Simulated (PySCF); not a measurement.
NMR shielding calculation, with input and output: C5H5F

System: C5H5F, SMILES FC1=CC=CC1.
Method: GIAO LDA/pcSseg-1 NMR shielding, non-relativistic, IEF-PCM methanol (PySCF 2.14.0).

The geometry comes from this level: GFN2-xTB. It belongs to a series of runs on one base structure; here: solvent methanol; LDA/pcSseg-1; conv 1e-11. Figures and captions count atoms from 1; the log counts them from 0 in places.

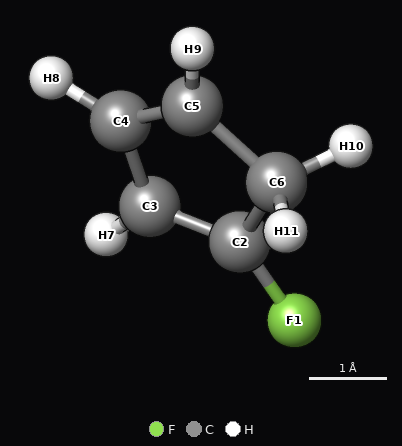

Fig. 1: The structure (ball-and-stick view, seen at a tilt; atoms are numbered from 1 in the order of the input). Bond lengths as drawn: C–C 1.34 to 1.49 Å, C–F 1.34 Å and C–H 1.07 to 1.09 Å.

Input:
```
{"job": {"kind": "nmr", "xc": "LDA", "basis": "pcSseg-1", "solvent": "methanol", "pop": true, "scf": {"conv": 1e-11}}, "charge": 0, "multiplicity": 1}
F     -2.154287     1.187572     0.156938
C     -0.937963     0.638033     0.028907
C      0.174315     1.225650    -0.425932
C      1.235275     0.240095    -0.379469
C      0.762373    -0.919599     0.096457
C     -0.691622    -0.782088     0.410111
H      0.283607     2.236998    -0.767133
H      2.244096     0.444102    -0.689045
H      1.306058    -1.833096     0.246898
H     -1.309060    -1.471865    -0.168657
H     -0.907369    -0.963131     1.464961
```

The first line tells a small driver script what to run in PySCF; the rest is the geometry in Å.

Run on 1 CPU thread, shared host.

Launch command:
```bash
OMP_NUM_THREADS=1 python <driver script> task.json out
```

Output:
```
final grid: 94504 points
cycle   1  E = -290.8120760572  dE =  8.093e-01  |g| = 6.078e-01  |ddm| = 3.130e+00
cycle   2  E = -290.6514323903  dE =  1.606e-01  |g| = 1.002e+00  |ddm| = 1.258e+00
cycle   3  E = -290.8840414961  dE = -2.326e-01  |g| = 2.366e-01  |ddm| = 9.290e-01
cycle   4  E = -290.8986125515  dE = -1.457e-02  |g| = 4.373e-02  |ddm| = 2.620e-01
cycle   5  E = -290.8989091389  dE = -2.966e-04  |g| = 2.106e-02  |ddm| = 4.443e-02
cycle   6  E = -290.8989958537  dE = -8.671e-05  |g| = 7.053e-03  |ddm| = 2.020e-02
cycle   7  E = -290.8990060177  dE = -1.016e-05  |g| = 2.680e-03  |ddm| = 6.857e-03
cycle   8  E = -290.8990078236  dE = -1.806e-06  |g| = 5.244e-04  |ddm| = 2.523e-03
cycle   9  E = -290.8990078744  dE = -5.079e-08  |g| = 2.254e-04  |ddm| = 5.049e-04
cycle  10  E = -290.8990078843  dE = -9.967e-09  |g| = 2.216e-05  |ddm| = 2.034e-04
cycle  11  E = -290.8990078844  dE = -7.026e-11  |g| = 1.082e-05  |ddm| = 2.278e-05
cycle  12  E = -290.8990078844  dE = -2.592e-11  |g| = 3.125e-06  |ddm| = 8.950e-06
cycle  13  E = -290.8990078844  dE = -1.819e-12  |g| = 1.171e-06  |ddm| = 3.346e-06
converged SCF energy = -290.8990078844

GIAO shielding tensors (ppm)
atom      isotropic    diamagn.    paramagn.     s11        s22        s33       span
  0 F      277.460     472.206    -194.746    156.047    241.667    434.666    278.619
  1 C       -5.707     251.577    -257.284    -84.337     28.918     38.300    122.637
  2 C       66.963     255.844    -188.880    -13.998     68.745    146.143    160.142
  3 C       41.620     253.001    -211.381    -59.968     39.320    145.509    205.477
  4 C       49.699     254.900    -205.202    -53.458     52.880    149.674    203.131
  5 C      137.603     253.359    -115.755    128.308    135.968    148.533     20.225
  6 H       25.179      30.240      -5.061     23.582     23.911     28.044      4.463
  7 H       24.488      30.419      -5.931     23.357     23.553     26.553      3.196
  8 H       25.033      30.610      -5.577     23.655     25.358     26.085      2.430
  9 H       27.709      27.992      -0.284     23.558     26.192     33.375      9.816
 10 H       27.709      28.000      -0.291     23.558     26.191     33.378      9.820
```

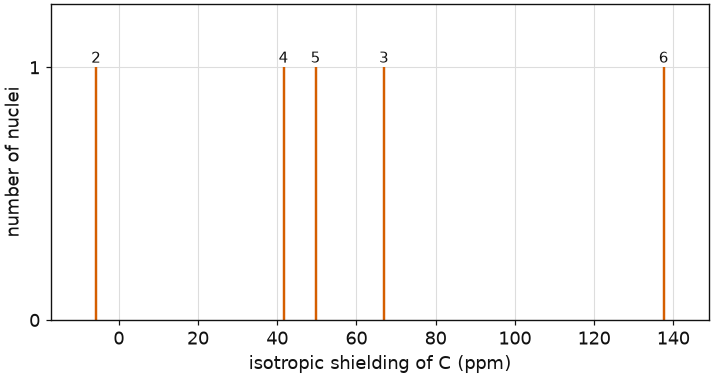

Fig. 2: Isotropic shieldings of the carbon nuclei in this fixed geometry, labelled by atom number; shielding grows to the right, so chemical shift grows to the left. The least shielded is C2 (−5.7 ppm), the most shielded C6 (137.6 ppm).

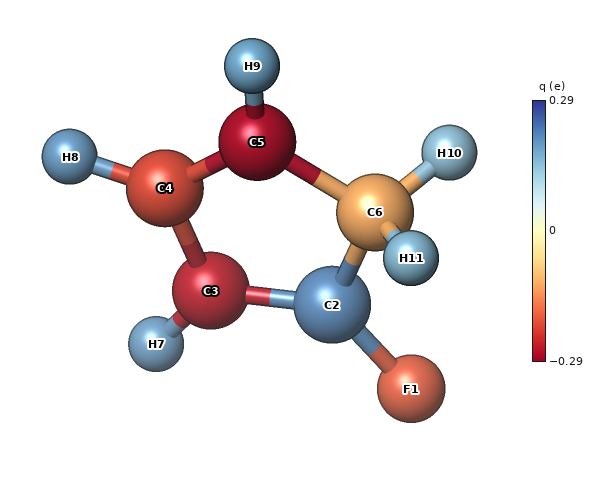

Fig. 3: ESP-fitted charges, as the colour of each atom (ball-and-stick view, seen at a tilt; atoms are numbered from 1 in the order of the input). By element: F −0.19, C −0.27 to +0.21 and H +0.14 to +0.19 e.

Summary:

```json
{"quantity": "outcome", "value": "converged"}
{"quantity": "total energy", "value": "−290.899008 hartree"}
{"quantity": "HOMO", "value": "−5.45 eV"}
{"quantity": "LUMO", "value": "−1.63 eV"}
{"quantity": "dipole moment", "value": "1.51 D"}
{"quantity": "isotropic shielding, F", "value": "277.5 ppm"}
{"quantity": "isotropic shielding, C", "value": "−5.7 to 137.6 ppm"}
{"quantity": "isotropic shielding, H", "value": "24.5 to 27.7 ppm"}
{"quantity": "wall time", "value": "5.5 s"}
{"quantity": "peak memory", "value": "0.68 GiB"}
```

Notes:

Settings chosen away from the usual ones: solvent methanol; LDA/pcSseg-1; conv 1e-11.

Hardware used: one thread of Arm Neoverse V2. The machine was shared with other jobs.
